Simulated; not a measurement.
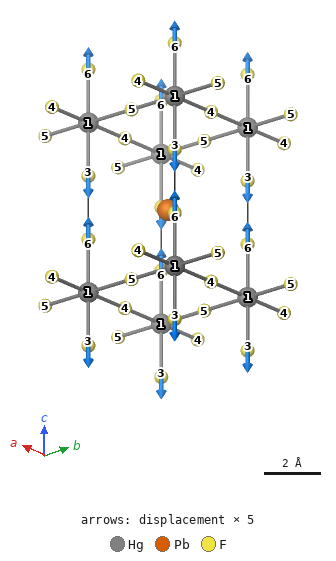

A relaxation of a crystal of HgPbF$_{4}$ (a generated structure, set up in P4/mmm) (coarse preliminary run). The starting structure is drawn; blue arrows show the displacements (the part carried along by the change of the cell is left out), 5 times their true length.

The picture is a ball-and-stick view of the cell of the calculation, seen from a free direction.

Level of theory: DFT PBE, scalar-relativistic, plane waves, PAW.

Input file:
```yaml
crystal:
  lattice:
    - [4.059, 0.0, 0.0]
    - [0.0, 4.059, 0.0]
    - [0.0, 0.0, 6.54948974]
  atoms:
    - { symbol: Hg, position: [0.0, 0.0, 0.0] }
    - { symbol: Pb, position: [0.5, 0.5, 0.5] }
    - { symbol: F, position: [0.0, 0.0, 0.68699852] }
    - { symbol: F, position: [0.5, 0.0, 0.0] }
    - { symbol: F, position: [0.0, 0.5, 0.0] }
    - { symbol: F, position: [0.0, 0.0, 0.31300148] }
basis:
  ecutwfc: 420
kpoints:
  mp_grid: { grid: [4, 4, 4] }
hamiltonian:
  xc: pbe
scf:
  occupations: { method: gaussian, width: 0.1 }
  lower_state_search: "off"
output:
  forces: true
  stress: true
  eigenvalues: true
relax:
  adjacent_minimum: "off"
  f_tol: 0.04
  max_steps: 70
  cell: { stress_tol: 0.4 }
```

Launched with:
```bash
dft run input.yaml --threads 1 --pin off --max-ram 2048MiB --backend cpu --events-out ev --progress --plain --runs-dir out
```

Which element moves most?

Answer. Fluorine: up to 0.17 Å, against 0.00 Å for mercury.

What did the optimiser do to the structure, and how much energy did it gain?

Answer. The largest moves relative to the cell, 0.17 Å, are those of F3 and F6. F6 goes along +c. Hg and Pb stay in place. The drawn cell changes as follows: a = b 4.059 → 4.192 Å (+3.3 %), c 6.549 → 7.428 Å (+13.4 %); the volume changes by +21.0 %. Among the contacts that change: Hg1–F3 2.050 → 2.500 Å, Hg1–F4 2.030 → 2.096 Å. The space group stays P4/mmm (No. 123). Over 6 accepted moves (8 points after the start) the energy falls by 208 meV per atom. Largest force component: 2.8 eV/Å at the start, 0.011 eV/Å at the end. The pressure goes from 14.86 to −0.03 GPa. The SCF was repeated twice at an unchanged geometry on a basis and grid sized afresh for the cell, which shifted the energy by 23.5 meV per atom at most. Cost: 24 s on 1 thread of Intel(R) Xeon(R) 6975P-C (Granite Rapids), on a shared host, peak memory 0.48 GiB.

Limits of the set-up: the k-point mesh is coarse for a cell with partly filled bands.
